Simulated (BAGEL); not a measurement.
# GaCl (SMILES [Cl][Ga]) at 3 levels

Aim: a comparison of 3 runs (HF/STO-3G, HF/3-21G, HF/cc-pVTZ) of GaCl. 

Program for the calculation: BAGEL 1.2.2.

18 further runs of the same task are left out: 6 that didn't finish, 12 set aside as unsound or not needed.

### Step 1. The system as given

The species is GaCl (2 atoms), meant as a singlet with charge 0. SMILES: `[Cl][Ga]`. The Cl1–Ga2 distance was set to 3.904 Å, away from the relaxed value.

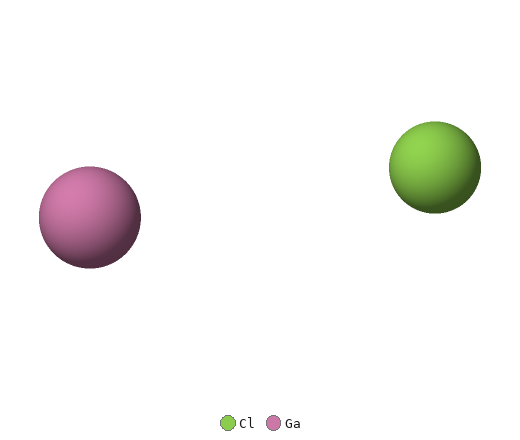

Viewed from a chosen angle; chlorine green, gallium pink.

### Step 2. A single-point energy at HF/STO-3G (density fitting with qzvpp-jkfit) (run 1)

File input.json:

```json
{ "bagel": [

{
  "title": "molecule",
  "basis": "sto-3g",
  "df_basis": "qzvpp-jkfit",
  "angstrom": true,
  "geometry": [
    { "atom": "Cl", "xyz": [       0.000000,       0.000000,      -1.734900 ] },
    { "atom": "Ga", "xyz": [       0.000000,       0.000000,       2.168600 ] }
  ]
},

{
  "title": "hf"
},

{
  "title": "print",
  "file": "orbitals.molden",
  "orbitals": true
}

]}
```

Run with:

```sh
$ BAGEL_NUM_THREADS=1 BAGEL input.json > input.out
```

Log:

```text
* using 1 threads per process

  ===============================================================
  ===============================================================

  *** Geometry ***

  { "atom" : "Cl", "xyz" : [      0.000000,      0.000000,     -3.278486 ] },
  { "atom" : "Ga", "xyz" : [      0.000000,      0.000000,      4.098060 ] },

  Number of auxiliary basis functions:      394

  Since a DF basis is specified, we compute 2- and 3-index integrals:
    o Being stored without compression. Storage requirement is 0.002 GB

  Number of basis functions:       27
  Number of electrons      :       48

    * METHOD: MOLECULE                             0.09

  *** RHF ***

  === Nuclear Repulsion ===
    71.4426514725

      * DIIS with orbital gradients will be used.

  === RHF iteration (sto-3g) ===
      0      -2355.23827216          0.00346526           0.01
      1      -2355.25738969          0.00186749           0.01
      2      -2355.26273380          0.00039475           0.01
      3      -2355.26285144          0.00021598           0.01
      4      -2355.26292890          0.00013697           0.01
      5      -2355.26295913          0.00014085           0.01
      6      -2355.26290602          0.00011999           0.01
      7      -2355.26290714          0.00004625           0.01
      8      -2355.26290878          0.00005235           0.01
      9      -2355.26290184          0.00001085           0.01
     10      -2355.26290158          0.00000121           0.01
     11      -2355.26290158          0.00000031           0.01
     12      -2355.26290158          0.00000023           0.01
     13      -2355.26290158          0.00000010           0.01
     14      -2355.26290158          0.00000002           0.01
     15      -2355.26290158          0.00000001           0.01
    * SCF iteration converged.

    * Permanent dipole moment:
           (   -0.000000,     0.000000,    -5.312370) a.u.

    * METHOD: HF                                   0.27

    * METHOD: PRINT                                0.00

  ===============================================================
```

Run time: 0.48 s. Hardware: 1 thread of Arm Neoverse V1, shared host.

### Step 3. A single-point energy at HF/3-21G (density fitting with qzvpp-jkfit) (run 2)

File job.json:

```json
{ "bagel": [

{
  "title": "molecule",
  "basis": "3-21g",
  "df_basis": "qzvpp-jkfit",
  "angstrom": true,
  "geometry": [
    { "atom": "Cl", "xyz": [       0.000000,       0.000000,      -1.734900 ] },
    { "atom": "Ga", "xyz": [       0.000000,       0.000000,       2.168600 ] }
  ]
},

{ "title": "hf" },

{ "title": "print", "file": "orbitals.molden", "orbitals": true }

]}
```

Run with:

```sh
$ BAGEL_NUM_THREADS=1 BAGEL job.json > job.out
```

Log:

```text
* using 1 threads per process

  ===============================================================
  ===============================================================

  *** Geometry ***

  { "atom" : "Cl", "xyz" : [      0.000000,      0.000000,     -3.278486 ] },
  { "atom" : "Ga", "xyz" : [      0.000000,      0.000000,      4.098060 ] },

  Number of auxiliary basis functions:      394

  Since a DF basis is specified, we compute 2- and 3-index integrals:
    o Being stored without compression. Storage requirement is 0.004 GB

  Number of basis functions:       35
  Number of electrons      :       48

    * METHOD: MOLECULE                             0.09

  *** RHF ***

  === Nuclear Repulsion ===
    71.4426514725

      * DIIS with orbital gradients will be used.

  === RHF iteration (3-21g) ===
      0      -2371.04253668          0.01141567           0.02
      1      -2371.09581686          0.00464466           0.02
      2      -2371.10405937          0.00070605           0.02
      3      -2371.10438841          0.00021265           0.02
      4      -2371.10443232          0.00007628           0.02
      5      -2371.10443884          0.00001364           0.02
      6      -2371.10443901          0.00000268           0.02
      7      -2371.10443901          0.00000028           0.02
      8      -2371.10443901          0.00000009           0.02
      9      -2371.10443901          0.00000001           0.02
     10      -2371.10443901          0.00000000           0.02
    * SCF iteration converged.

    * Permanent dipole moment:
           (   -0.000000,     0.000000,    -5.790314) a.u.

    * METHOD: HF                                   0.26

    * METHOD: PRINT                                0.00

  ===============================================================
```

It took 0.48 s on 1 thread of Arm Neoverse V1, shared host.

### Step 4. A single-point energy at HF/cc-pVTZ (density fitting with qzvpp-jkfit) (run 3)

File input.json:

```json
{ "bagel" : [

{
  "title" : "molecule",
  "basis" : "cc-pvtz.json",
  "df_basis" : "qzvpp-jkfit",
  "angstrom" : "true",
  "geometry" : [
    { "atom" : "Cl", "xyz" : [    0.000000,    0.000000,   -1.734900 ] },
    { "atom" : "Ga", "xyz" : [    0.000000,    0.000000,    2.168600 ] }
  ]
},
{
  "title" : "hf"
},
{
  "title" : "print",
  "file" : "orbitals.molden",
  "orbitals" : "true"
}

]}
```

The basis set cc-pVTZ is read from a file made from the Basis Set Exchange's data (not shown).

Run with:

```sh
$ BAGEL_NUM_THREADS=1 BAGEL input.json > input.out
```

Log:

```text
* using 1 threads per process

  ===============================================================
  ===============================================================

  *** Geometry ***

  { "atom" : "Cl", "xyz" : [      0.000000,      0.000000,     -3.278486 ] },
  { "atom" : "Ga", "xyz" : [      0.000000,      0.000000,      4.098060 ] },

  Number of auxiliary basis functions:      394

  Since a DF basis is specified, we compute 2- and 3-index integrals:
    o Being stored without compression. Storage requirement is 0.019 GB

  Number of basis functions:       77
  Number of electrons      :       48

    * METHOD: MOLECULE                             0.17

  *** RHF ***

  === Nuclear Repulsion ===
    71.4426514725

      * DIIS with orbital gradients will be used.

  === RHF iteration (cc-pvtz.json) ===
      0      -2382.70427674          0.00898709           0.04
      1      -2382.76345219          0.00417990           0.04
      2      -2382.77501823          0.00057718           0.04
      3      -2382.77540559          0.00017013           0.04
      4      -2382.77545009          0.00006773           0.04
      5      -2382.77545651          0.00002881           0.04
      6      -2382.77545827          0.00000627           0.04
      7      -2382.77545833          0.00000195           0.04
      8      -2382.77545834          0.00000051           0.04
      9      -2382.77545834          0.00000011           0.04
     10      -2382.77545834          0.00000004           0.04
     11      -2382.77545834          0.00000002           0.04
     12      -2382.77545834          0.00000000           0.04
    * SCF iteration converged.

    * Permanent dipole moment:
           (    0.000000,     0.000000,    -5.854200) a.u.

    * METHOD: HF                                   0.72

    * METHOD: PRINT                                0.02

  ===============================================================
```

Wall time 1 s (1 thread of Arm Neoverse V1, shared host); peak memory 0.095 GiB.

### Step 5. Overview of the runs

| run | level | energy (Eh) | dipole moment (D) | HOMO energy (eV) | LUMO energy (eV) | wall time |
| --- | --- | --- | --- | --- | --- | --- |
| 1 | HF/STO-3G (density fitting with qzvpp-jkfit) | -2355.262902 | 13.50 | -3.85 | 1.86 | 0.48 s |
| 2 | HF/3-21G (density fitting with qzvpp-jkfit) | -2371.104439 | 14.72 | -7.82 | -1.23 | 0.48 s |
| 3 | HF/cc-pVTZ (density fitting with qzvpp-jkfit) | -2382.775458 | 14.88 | -8.09 | -1.39 | 1 s |

### Step 6. What came out

| quantity | value |
| --- | --- |
| run 3: total energy | -2382.77546 Eh |
| run 3: dipole moment | 14.88 D |
| run 3: HOMO energy | -8.09 eV |
| run 3: LUMO energy | -1.39 eV |
| run 3: HOMO–LUMO gap | 6.70 eV |

What this shows: The dipole moment (its size) runs from 13.50 D (HF/STO-3G) to 14.88 D (HF/cc-pVTZ). The HOMO–LUMO gap runs from 5.71 eV (HF/STO-3G) to 6.70 eV (HF/cc-pVTZ). In run 1 the basis is minimal, so the values are rough. All runs together took 2 s, the longest 1 s.
